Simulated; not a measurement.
# How the atoms of CdF₂ vibrate

CdF₂ (space group P3̄m1, No. 164). The arrows show how the atoms move in three of the vibrations at the zone centre; half a period later all arrows turn round. Modes computed with PBE by linear response (a plane-wave cutoff of 420 eV and 6 × 6 × 4 k-points).

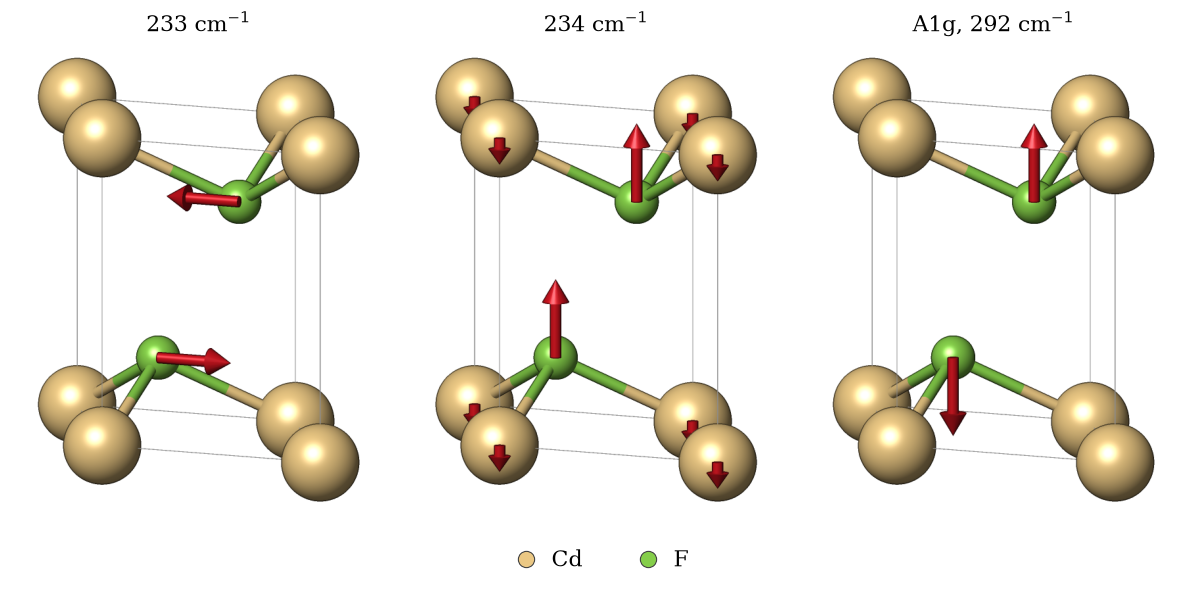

The mode at 233 cm⁻¹ is twofold, so the motion can also point elsewhere; in it the Cd atom stays at rest and the F atoms move. It absorbs no infrared light. The mode at 234 cm⁻¹: F has 75 % of the kinetic energy. It absorbs infrared light. The A1g mode at 292 cm⁻¹: the Cd atom stays at rest and the F atoms move. It absorbs no infrared light. The electric field that a polar vibration sets up near the zone centre splits off a longitudinal mode at a higher frequency, which isn't drawn here.

This is a hypothetical crystal: its structure was drawn up for calculations, not measured.

Run time: 27 s on 4 threads of Arm Neoverse V1, shared host (DFPT phonons, PBE, CdF2, 3 atoms, k-mesh 6×6×4, cutoff 420 eV).
